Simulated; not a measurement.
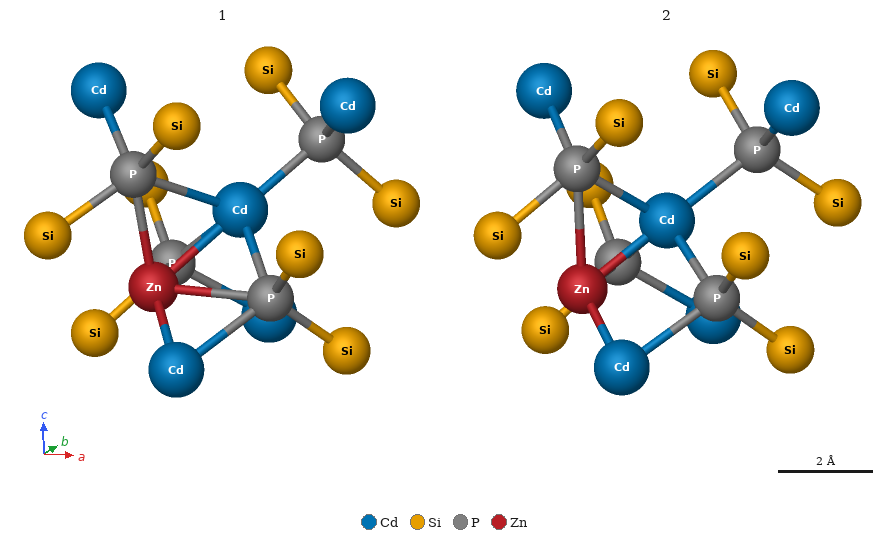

Two geometries of a defect cell of composition Cd₁₆Si₁₆P₃₂Zn (cell charge +2), drawn at one scale. One is the start of a relaxation, the other its converged end. The picture is a ball-and-stick view of the atoms within 4.2 Å of the atom that moves most (axes of the cell of the calculation (origin shifted)), seen slightly off an axis.

All numbers below come from DFT, PBEsol, PAW, plane waves. Set-up: plane-wave cutoff 420 eV; k-point mesh 1 × 1 × 1; mesh shifted by (0.25, 0.25, 0.25); no spin polarisation; atoms relaxed in a fixed cell; force threshold 0.03 eV/Å; at most 80 steps.

Q: Which geometry has the lower energy?

A: Structure 1 is the relaxed one. The atoms of the start lie slightly off their symmetric places, so part of the fall in energy undoes that. The largest move is that of a Cd atom, 0.45 Å along [3 3 2]. By element the largest moves are Cd 0.45 Å, Zn 0.33 Å, P 0.30 Å, Si 0.19 Å. The lattice vectors keep their values. Among the contacts that change: P–Zn 3.058 → 2.721 Å, Cd–P 2.566 → 2.771 Å, Cd–P 2.520 → 2.697 Å, Cd–Zn 2.415 → 2.590 Å. Bond angles that change, for instance: Cd–P–Cd 99.2° → 114.6°, Cd–P–Si 110.8° → 125.7°, Cd–P–Si 107.4° → 120.9°. Over 6 geometry steps the energy falls by 1.444 eV per cell of the calculation. Largest force component: 1.8 eV/Å at the start, 0.01 eV/Å at the end.

Limits of the set-up: the cell is charged, on a uniform background, and energies carry no finite-size correction.

The PBEsol relaxation behind this (65 atoms in its input) took 6.8 s on one NVIDIA GB200 GPU, with 8 threads of Arm Neoverse V2. Launch command: `dft run in.yaml --threads 8 --pin off --max-ram 118750MiB --runs-dir r --events-out ev --progress --plain --backend cuda --devices 0, --max-vram 170GiB`. The host was shared, and the program was a development build.
